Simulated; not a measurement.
**Magnetic state of 1 ML Co on Ir(111), hcp site, 2 substrate layers from several starts**

Wanted: the moments of 1 ML Co on Ir(111), hcp site, 2 substrate layers and the energy of each order that was tried.

Method: PBEsol; plane-wave spin-polarised DFT, collinear, PAW, self-consistent single point; PAW set soft_1.

## Step 1: Starting point

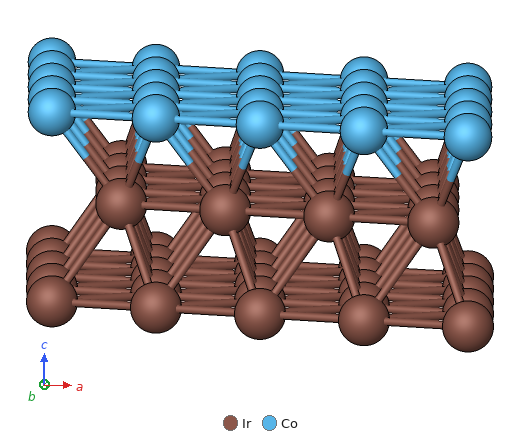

The starting structure, seen nearly edge on (iridium brown, cobalt blue). 4×4×1 cells are drawn. Some periodic images of atoms are drawn too.

The cell holds 3 atoms: 2 Ir and 1 Co. Its edges and angles: a = 2.709 Å, b = 2.709 Å, c = 18.295 Å, α = 90.0°, β = 90.0°, γ = 120.0°. pseudomorphic film on the measured substrate lattice, hard-sphere layer spacings, unrelaxed, 14 A of vacuum. Vacuum lies along c.

## Step 2: Run 1 (ferro +)

A self-consistent run from these starting moments shows which magnetic state they lead to.

All moments start parallel, the simplest order.

input.yaml

```yaml
crystal:
  lattice:
    - [2.709068, 0.0, 0.0]
    - [-1.354534, 2.346121, 0.0]
    - [0.0, 0.0, 18.29455]
  atoms:
    - { symbol: Ir, position: [0.0, 0.0, 0.382628] }
    - { symbol: Ir, position: [0.666667, 0.333333, 0.503535] }
    - { symbol: Co, position: [0.0, 0.0, 0.617372], spin: 2.0 }
magnetization:
  spin_polarized: true
kpoints:
  mp_grid: { grid: [16, 16, 1] }
hamiltonian:
  xc: pbesol
  pseudopotentials: { kind: paw, paw: { folder: soft_1 }, xc_functional: pbe }
scf:
  occupations: { method: fermi_dirac, width: 0.05 }
  lower_state_search: "off"
checkpoint:
  write: ground.run
  compress: false
  write_wavefunctions: false
  write_every: 100000
output:
  write_density: true
  write_potential: true
  elf: true
  volumetric_format: npy
```

The run is started by

```sh
$ dft run input.yaml --threads 4 --pin off --max-ram 8192MiB --backend cpu --events-out ev --progress --plain --runs-dir out
```

Numbers of over 12 decimals in the logs are rounded to 6 here.

The log of the run:

```text
Warning: the atoms were moved onto the symmetric positions of the space group found under crystal.symmetry.tolerance 1.0e-5 (fractional; no operation is sought that the atoms, as they stand in a round, miss by more than twice it, and no atom is moved by as much as it), and the run uses the moved positions. Before a round's move an operation carried an atom to 1.81e-6 Å from where it should land, the largest such dist [...]
Engine: dft, aarch64-unknown-linux-gnu
Pseudopotentials: kind: paw
Pseudopotential: Ir, paw, valence charge 17, recommended cutoff 420 eV (normal), soft_1/Ir.paw
Pseudopotential: Co, paw, valence charge 17, recommended cutoff 420 eV (normal), soft_1/Co.paw
Functional definition: PBEsol
  exchange = pbesol_x
  correlation = pbesol_c
Crystal: 3 atoms, lattice volume = 116.277 Å³
Basis set: ecut = 420 eV, 2311 PW (Γ)
Bands: 32, of which v1, the nominal top of the filled ones, is band 26 counted from 1 (25 counted from 0)
Symmetry: 6 space group operations
Space group: P3m1 (ITA 156), of the structure as read, at distance tolerance 4.9e-5 Å
Magnetic group: BNS 156.49 (UNI 1279), of the structure as read, at distance tolerance 4.9e-5 Å
k-points: 30 of 256 (time reversal used)
Non-local potential: Ir, projectors of the file, l = 0: 3, l = 1: 2, l = 2: 2, l = 3: 1
Non-local potential: Co, projectors of the file, l = 0: 3, l = 1: 2, l = 2: 3, l = 3: 1
PAW form: soft (Blöchl's): semilocal exchange-correlation on the pseudo side does not see the compensation charge
PAW frozen core: Ir, regenerated for the run's functional, and the local potential with it (the file was generated under x = pbe(κ = 0.804, μ = 0.219515), c = pbe(β = 0.066725))
PAW frozen core: Co, regenerated for the run's functional, and the local potential with it (the file was generated under x = pbe(κ = 0.804, μ = 0.219515), c = pbe(β = 0.066725))
PAW one-centre angular grid: Ir, 590 points (default); XC on 64 Gauss nodes
PAW one-centre angular grid: Co, 590 points (default); XC on 64 Gauss nodes
Initial density: superposition of atomic densities (neutral atoms: chi_scale 0, normalization atom)
Starting moments: Σ|m| = 2 μB on 1 of 3 sites
Initial wavefunctions: pseudopotential atomic-orbital guess
Functional: x = pbesol(κ = 0.804, μ = 0.123457), c = pbesol(β = 0.046)
SCF iter   1: F=—  HF=-28692.872391 eV  |F-HF|=—  |Δ(HF+E_count)|=         —  Δρ=1.19e-1 (↑3.15e-2 ↓1.19e-1)  dr2=6.67e1  dr2_m=2.40e0  M=0.973 μB ∫|m|=1.017 μB  β_m=0.30  ethr=3.10e-3  ⟨swp⟩=9.3  Hψ=9950  notcnv=0
preconditioner: auto → LDOS  [metal: Δε(μ)=0.010 eV  Ē_g=6.689 eV  σ=0.050 eV  W_gap=0.05  n_scr=12 (ndim 8)  ℏωp=17.9 eV  f_vac=0.564  D(μ)=5.31/eV (n_scr^D=58)]
spin=Collinear: LDOS preconditioning applied to the charge; magnetization (m = ρ↑ − ρ↓) channel mixes plain (no charge-response kernel on spin).
SCF iter   2: F=—  HF=-28692.379246 eV  |F-HF|=—  |Δ(HF+E_count)|=   4.93e-1  Δρ=9.74e-2 (↑3.50e-2 ↓9.74e-2)  dr2=6.01e1  dr2_m=1.15e0  M=0.937 μB ∫|m|=1.003 μB  β_m=0.30  ethr=3.10e-3  ⟨swp⟩=2.9  Hψ=3081  notcnv=0  defer=30
SCF iter   3: F=—  HF=-28691.548119 eV  |F-HF|=—  |Δ(HF+E_count)|=   8.31e-1  Δρ=2.57e-2 (↑2.57e-2 ↓2.27e-2)  dr2=1.16e1  dr2_m=1.20e-2  M=1.372 μB ∫|m|=1.470 μB  β_m=1.00  ethr=3.10e-3  ⟨swp⟩=3.5  Hψ=3597  notcnv=0  defer=30
SCF iter   4: F=—  HF=-28691.379815 eV  |F-HF|=—  |Δ(HF+E_count)|=   1.68e-1  Δρ=2.55e-2 (↑2.55e-2 ↓9.44e-3)  dr2=3.09e0  dr2_m=1.15e-1  M=1.593 μB ∫|m|=1.727 μB  β_m=1.00  ethr=3.10e-3  ⟨swp⟩=2.7  Hψ=3445  notcnv=0  defer=32
SCF iter   5: F=—  HF=-28691.379775 eV  |F-HF|=—  |Δ(HF+E_count)|=   3.98e-5  Δρ=3.01e-2 (↑1.10e-2 ↓3.01e-2)  dr2=2.04e0  dr2_m=3.96e-1  M=2.019 μB ∫|m|=2.154 μB  β_m=1.00  ethr=3.10e-3  ⟨swp⟩=2.0  Hψ=2234  notcnv=0  defer=32
SCF iter   6: F=—  HF=-28691.324996 eV  |F-HF|=—  |Δ(HF+E_count)|=   5.48e-2  Δρ=4.72e-3 (↑1.81e-3 ↓4.72e-3)  dr2=5.79e-2  dr2_m=7.24e-3  M=1.980 μB ∫|m|=2.132 μB  β_m=0.30  ethr=3.10e-3  ⟨swp⟩=2.1  Hψ=2573  notcnv=0  defer=25
SCF iter   7: F=—  HF=-28691.400104 eV  |F-HF|=—  |Δ(HF+E_count)|=   7.51e-2  Δρ=4.48e-3 (↑1.59e-3 ↓4.48e-3)  dr2=1.19e-1  dr2_m=6.54e-3  M=2.067 μB ∫|m|=2.226 μB  β_m=1.00  ethr=1.14e-4  ⟨swp⟩=2.2  Hψ=3069  notcnv=0  defer=25
SCF iter   8: F=—  HF=-28691.430483 eV  |F-HF|=—  |Δ(HF+E_count)|=   3.04e-2  Δρ=2.50e-3 (↑9.65e-4 ↓2.50e-3)  dr2=4.87e-2  dr2_m=1.28e-3  M=2.094 μB ∫|m|=2.264 μB  β_m=1.00  ethr=1.14e-4  ⟨swp⟩=2.0  Hψ=2075  notcnv=0  defer=25
SCF iter   9: F=—  HF=-28691.453816 eV  |F-HF|=—  |Δ(HF+E_count)|=   2.33e-2  Δρ=4.77e-4 (↑4.12e-4 ↓4.77e-4)  dr2=2.03e-3  dr2_m=7.25e-5  M=2.092 μB ∫|m|=2.271 μB  β_m=0.30  ethr=9.55e-5  ⟨swp⟩=2.4  Hψ=2204  notcnv=0  defer=25
Mixer restart at iter 9: flushing history
spin-set hold released at iteration 9 (site moments contracting): the magnetisation degrees of freedom join the quasi-Newton model from the next iteration; the mixer history was flushed
SCF iter  10: F=—  HF=-28691.470200 eV  |F-HF|=—  |Δ(HF+E_count)|=   1.64e-2  Δρ=1.82e-3 (↑1.06e-3 ↓1.82e-3)  dr2=3.65e-3  dr2_m=2.11e-3  M=2.116 μB ∫|m|=2.305 μB  β_m=0.65  ethr=3.98e-6  ⟨swp⟩=2.0  Hψ=3584  notcnv=0  defer=25
SCF iter  11: F=—  HF=-28691.486145 eV  |F-HF|=—  |Δ(HF+E_count)|=   1.59e-2  Δρ=4.31e-3 (↑1.29e-3 ↓4.31e-3)  dr2=4.19e-2  dr2_m=7.84e-3  M=2.156 μB ∫|m|=2.356 μB  β_m=0.82  ethr=3.98e-6  ⟨swp⟩=2.0  Hψ=3554  notcnv=0  defer=25
SCF iter  12: F=—  HF=-28691.489685 eV  |F-HF|=—  |Δ(HF+E_count)|=   3.54e-3  Δρ=1.51e-3 (↑1.51e-3 ↓1.46e-3)  dr2=9.38e-3  dr2_m=1.79e-4  M=2.146 μB ∫|m|=2.354 μB  β_m=0.71  ethr=3.98e-6  ⟨swp⟩=2.6  Hψ=4013  notcnv=0  defer=25
SCF iter  13: F=—  HF=-28691.489579 eV  |F-HF|=—  |Δ(HF+E_count)|=   1.05e-4  Δρ=2.02e-3 (↑2.89e-4 ↓2.02e-3)  dr2=8.15e-3  dr2_m=8.81e-4  M=2.164 μB ∫|m|=2.380 μB  β_m=0.59  ethr=3.98e-6  ⟨swp⟩=2.7  Hψ=4129  notcnv=0  defer=24
SCF iter  14: F=—  HF=-28691.489511 eV  |F-HF|=—  |Δ(HF+E_count)|=   6.87e-5  Δρ=8.19e-4 (↑2.14e-4 ↓8.19e-4)  dr2=1.47e-3  dr2_m=2.41e-4  M=2.159 μB ∫|m|=2.379 μB  β_m=0.58  ethr=3.98e-6  ⟨swp⟩=1.9  Hψ=2460  notcnv=0  defer=24
SCF iter  15: F=—  HF=-28691.489525 eV  |F-HF|=—  |Δ(HF+E_count)|=   1.41e-5  Δρ=3.07e-4 (↑6.71e-5 ↓3.07e-4)  dr2=1.30e-4  dr2_m=2.46e-5  M=2.156 μB ∫|m|=2.379 μB  β_m=0.59  ethr=2.88e-6  ⟨swp⟩=1.8  Hψ=2089  notcnv=0  defer=24
SCF iter  16: F=—  HF=-28691.489536 eV  |F-HF|=—  |Δ(HF+E_count)|=   1.14e-5  Δρ=3.36e-5 (↑3.00e-5 ↓3.36e-5)  dr2=6.12e-6  dr2_m=7.34e-7  M=2.155 μB ∫|m|=2.379 μB  β_m=0.58  ethr=2.55e-7  ⟨swp⟩=2.3  Hψ=2805  notcnv=0  defer=24
SCF iter  17: F=—  HF=-28691.489539 eV  |F-HF|=—  |Δ(HF+E_count)|=   2.57e-6  Δρ=3.68e-5 (↑3.39e-5 ↓3.68e-5)  dr2=1.14e-5  dr2_m=2.09e-7  M=2.154 μB ∫|m|=2.380 μB  β_m=0.58  ethr=1.20e-8  ⟨swp⟩=2.3  Hψ=3135  notcnv=0  defer=24
SCF iter  18: F=—  HF=-28691.489539 eV  |F-HF|=—  |Δ(HF+E_count)|=   1.53e-7  Δρ=1.54e-5 (↑1.54e-5 ↓1.26e-5)  dr2=1.76e-6  dr2_m=2.56e-8  M=2.154 μB ∫|m|=2.380 μB  β_m=0.65  ethr=1.20e-8  ⟨swp⟩=1.4  Hψ=1971  notcnv=0  defer=24
SCF iter  19: F=-28691.489539 eV  HF=-28691.489539 eV  |F-HF|=2.94e-9  |Δ(HF+E_count)|=   2.65e-7  Δρ=4.38e-6 (↑3.01e-6 ↓4.38e-6)  dr2=2.70e-8  dr2_m=1.27e-8  M=2.154 μB ∫|m|=2.380 μB  ethr=1.96e-10  ⟨swp⟩=7.0  Hψ=6917  notcnv=0
SCF 1 converged in 19 iterations: F = -28691.489539 eV  dr2 = 2.70e-8
  greatest PAW one-centre occupation: 1.002 electrons in one spin orbital (limit 2), on the Co atom at site 2 (counted from 0), in its partial waves of l = 1
WARN: The output density's exchange-correlation potential varies sharply where the density is thin. Do not read a vacuum level from v_tot or v_xc, or from such a field of the output density. On a cell that repeats whose density bears no net charge and no dipole along the vacuum's axis use v_es (v_loc + v_h of the components); under efield.dipole_correction with no amplitude use v_es + v_field, which holds any externa [...]
SCF converged after 19 iterations
Magnetization: 2.1542 μB (26.5771 up, 24.4229 down)
Absolute magnetization: 2.3845 μB (∫|ρ↑−ρ↓|, with the PAW one-centre terms)
Spin contamination: 0.1724 ħ² per cell (⟨S²⟩ above its minimum at these occupations)
Per-site moments (μB) at R_I (Å): [(0.0073107, 1.117489), (0.273817, 1.074367), (1.909952, 1.074367)]
Free energy (F): -28691.489539 eV
Harris-Foulkes:  -28691.489539 eV  (|F-HF|=2.94e-9)
Internal energy: -28691.456638 eV  (E = F + TS)
E sigma→0 (E₀):  -28691.473088 eV
Entropy (-TS):   -0.032902 eV (-10.967 meV/atom)
Fermi energy:    4.502256 eV
--- Per-component energies (eV) ---
  E_band       = -1357.637601
  E_kinetic    = 1364.404434
  E_local      = -54466.006929  (includes V_loc(G=0)·N_el)
  E_nonlocal   = 824.079200
  E_hartree    = 26332.631626
  E_xc         = -544.746037
  E_vxc        = -624.495599  (∫ρ·V_xc dr)
  E_paw        = -19799.801511  (= ΣΔE_a)
  E_vpaw       = -1120.915466  (= ΣTr[D̂ρ^β])
  E_aug_tail   = 0.000675  (compensation charges beyond the density's cutoff)
  E_ewald      = 17597.262789
  E_core_change = 0.719116  (= ΣΔE_core)
  E_smearing   = -0.032902  (= −TS)
  E_closure    = 0.000000  (closes the sum)
  Σ components = -28691.489539   (vs F -28691.489539, Δ=0.00e0)
--- Band table (eV; the first three rows and the last of 60) ---
  k-point 0 ↑: bands = [... 22 lower, 2.0502, 2.6447, 2.6447, 3.3977, 3.7732, 3.7732, 4.8747, 4.9512, ... 2 higher]
  k-point 1 ↑: bands = [... 22 lower, 2.0988, 2.5774, 2.6297, 3.1695, 3.7408, 3.8600, 4.3811, 4.9598, ... 2 higher]
  k-point 2 ↑: bands = [... 22 lower, 2.2696, 2.3806, 2.6119, 2.8004, 3.6620, 3.6728, 4.7533, 4.9744, ... 2 higher]
  k-point 29 ↓: bands = [... 22 lower, 3.6497, 4.5306, 4.7281, 4.9797, 5.3176, 9.0286, 10.1287, 10.5940, ... 2 higher]
```

The job ended after 14 s (4 threads of Arm Neoverse V1, shared host; peak memory 0.54 GiB; 51 s of CPU time).

Site moment by atom:

```csv
atom,site moment (μB)
Ir1,0.01
Ir2,0.27
Co3,1.91
```

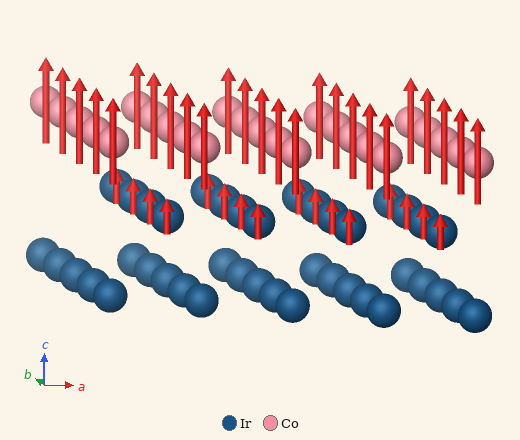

Site moment as arrows, the longest 1.91 μB. Up and down stand for the sign. Arrows give size and sign along the axis of quantisation, drawn up and down the page. Each arrow also spans its atom, so small moments look longer than they are. 4×4×1 cells are drawn. Some periodic images of atoms are drawn too.

The run ends ferromagnetic, with moments up to 1.91 μB.

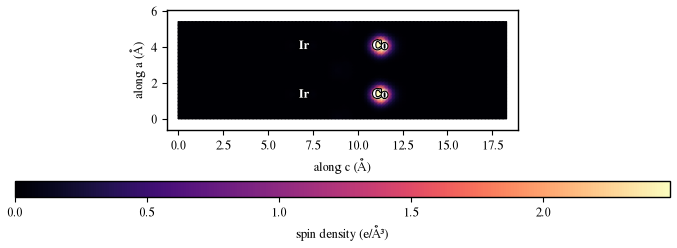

Spin density in the ca plane at fractional y = 0.000, with atoms of Ir and Co within 0.2 Å of it. The map starts off the cell's origin, so that atoms lie inside it.

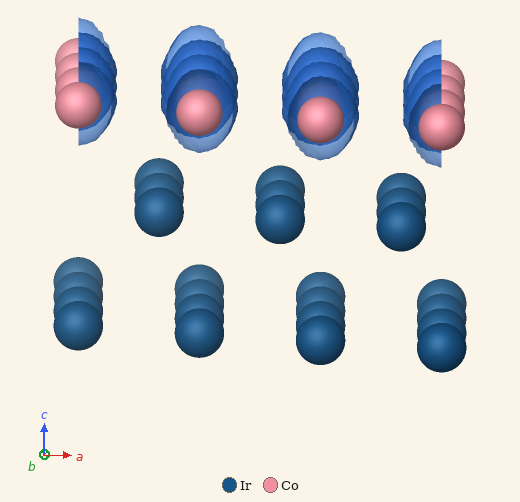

Surface of spin density = 0.2 e/Å³, which holds about 70 % of the integral of its size. 3×3×1 cells are drawn.

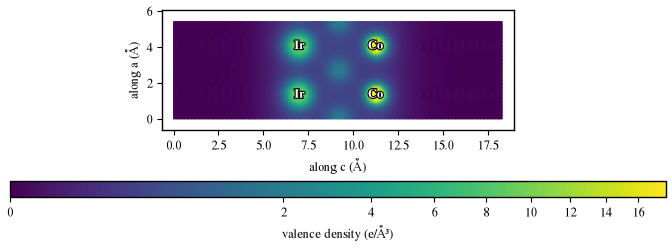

Valence density in the ca plane at fractional y = 0.000, with atoms of Ir and Co within 0.2 Å of it. It is the smooth field of the valence electrons, not physical close to the nuclei. The map starts off the cell's origin, so that atoms lie inside it. The colour scale is stretched toward low values.

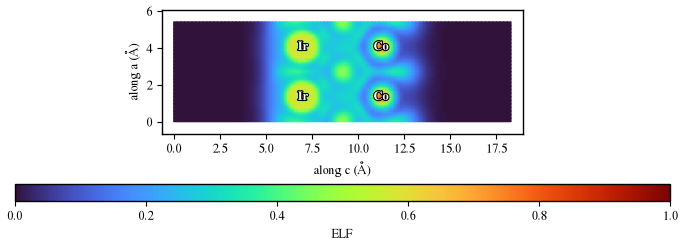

ELF in the ca plane at fractional y = 0.000, with atoms of Ir and Co within 0.2 Å of it. It is the smooth field of the valence electrons, not physical close to the nuclei. The map starts off the cell's origin, so that atoms lie inside it.

## Step 3: Start 2: antiferro q=(0,1/2,0) +−

Wavevectors q are in fractions of the reciprocal vectors of the first cell as typed.

Now an order with opposed moments, at the same cutoff and smearing.

The cell is doubled to 6 atoms to hold this order.

input.yaml, the sections that differ from step 2:

```yaml
crystal:
  lattice:
    - [2.709068, 0.0, 0.0]
    - [-2.709068, 4.692242, 0.0]
    - [0.0, 0.0, 18.29455]
  atoms:
    - { symbol: Ir, position: [0.0, 0.0, 0.382628] }
    - { symbol: Ir, position: [0.0, 0.5, 0.382628] }
    - { symbol: Ir, position: [0.666667, 0.1666665, 0.503535] }
    - { symbol: Ir, position: [0.666667, 0.6666665, 0.503535] }
    - { symbol: Co, position: [0.0, 0.0, 0.617372], spin: 2.0 }
    - { symbol: Co, position: [0.0, 0.5, 0.617372], spin: -2.0 }
kpoints:
  mp_grid: { grid: [16, 8, 1] }
# magnetization, hamiltonian, scf, checkpoint: as in step 2
# output: removed
```

The log of the run:

```text
[...]
Crystal: 6 atoms, lattice volume = 232.553 Å³
Basis set: ecut = 420 eV, 4555 PW (Γ)
Bands: 64, of which v1, the nominal top of the filled ones, is band 51 counted from 1 (50 counted from 0)
Symmetry: 2 space group operations
[...]
k-points: 41 of 128 (time reversal used)
[...]
Starting moments: Σ|m| = 4 μB on 2 of 6 sites
Starting magnetic order: antiferromagnet; a translation exchanges its spin sublattices: spin-degenerate at every k-point
[...]
SCF iter   1: F=—  HF=-57385.742273 eV  |F-HF|=—  |Δ(HF+E_count)|=         —  Δρ=9.31e-2 (↑9.31e-2 ↓9.31e-2)  dr2=1.50e2  dr2_m=5.80e0  M=0.000 μB ∫|m|=1.474 μB  β_m=0.30  ethr=3.10e-3  ⟨swp⟩=8.5  Hψ=12157  notcnv=0  defer=21
[...]
SCF iter  26: F=-57382.602279 eV  HF=-57382.602279 eV  |F-HF|=5.09e-10  |Δ(HF+E_count)|=   2.31e-8  Δρ=1.54e-6 (↑1.54e-6 ↓1.54e-6)  dr2=1.12e-8  dr2_m=1.81e-9  M=0.000 μB ∫|m|=3.955 μB  ethr=9.80e-11  ⟨swp⟩=1.5  Hψ=6368  notcnv=0
SCF 1 converged in 26 iterations: F = -57382.602279 eV  dr2 = 1.12e-8
[...]
SCF converged after 26 iterations
Magnetization: 0.0000 μB (51.0000 up, 51.0000 down)
Absolute magnetization: 3.9605 μB (∫|ρ↑−ρ↓|, with the PAW one-centre terms)
[...]
Per-site moments (μB) at R_I (Å): [(0.023636, 1.117489), (-0.023636, 1.117489), (0.062687, 1.074367), (-0.062687, 1.074367), (1.707935, 1.074367), (-1.707935, 1.074367)]
Free energy (F): -57382.602279 eV
[...]
Internal energy: -57382.505209 eV  (E = F + TS)
E sigma→0 (E₀):  -57382.553744 eV
Entropy (-TS):   -0.097070 eV (-16.178 meV/atom)
Fermi energy:    4.540816 eV
[...]
```

Elapsed: 30 s, on 4 threads; peak memory 1 GiB.

Site moment by atom:

```csv
atom,site moment (μB)
Ir1,0.02
Ir2,-0.02
Ir3,0.06
Ir4,-0.06
Co5,1.71
Co6,-1.71
```

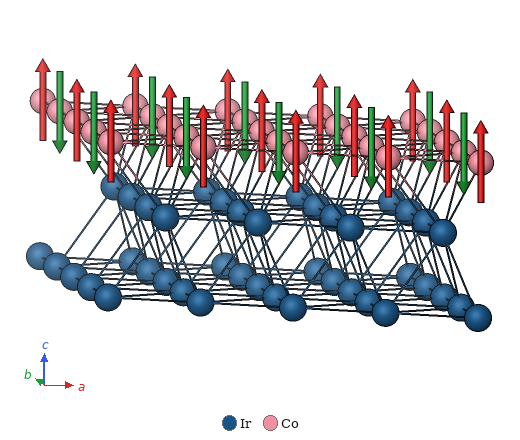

Site moment as arrows, the longest 1.71 μB. Up and down stand for the sign. Arrows give size and sign along the axis of quantisation, drawn up and down the page. The two directions have two colours. 4×2×1 cells are drawn. Some periodic images of atoms are drawn too.

The run ends antiferromagnetic, with moments up to 1.71 μB, 62.8 meV an atom above the first run in free energy.

## Step 4: Energies of the orders

Lowest of the starts tried; no proof of the ground state. Ranking, by row:

```csv
typed order,final state,order kept,energy over the lowest (meV an atom),energy (meV a magnetic atom),largest moment (μB),net moment (μB a cell),atoms
ferro +,ferromagnetic,yes,0,0,1.91,2.154,3
"antiferro q=(0,1/2,0) +-",antiferromagnetic,yes,62.8,188.4,1.708,0,6
```

## Step 5: Outcome

- lowest state found: ferromagnetic (typed ferro +)
- largest site moment in that state: 1.91 μB
- net moment a cell in that state: 2.15 μB
- next state: antiferromagnetic, 188 meV a magnetic atom higher

In words: Of the runs that finished, the ferromagnetic state from the start «ferro +» lies lowest, with moments up to 1.91 μB, 188 meV a magnetic atom below the next, an antiferromagnetic state. The moment on Co3 and its copies runs from 1.71 to 1.91 μB over the orders, a modest change.

Caveats: Only free energies at a smearing of 0.05 eV are compared; with states at the Fermi level the differences shift at zero width. Only 2 distinct collinear end states were compared; further patterns, canted and longer-period orders are not in the ranking. The program's own search for lower states was off in the run that this rests on.

[Logs and program files are shortened in this print: banners, set-up blocks, solver, clock and traceback lines can be left out without a mark of their own.]

[Logs are printed without paths, hosts, clocks, repeated set-up lines and the standing remarks that a program may print on its own settings, such as how far it seeks lower states.]

[Hosts, paths, dates, database ids (printed as entryN), source tags and the programs' standing remarks are cut or masked in the printed files.]

[Where a cell is said to come from a database of computed structures, the database is the Materials Project.]
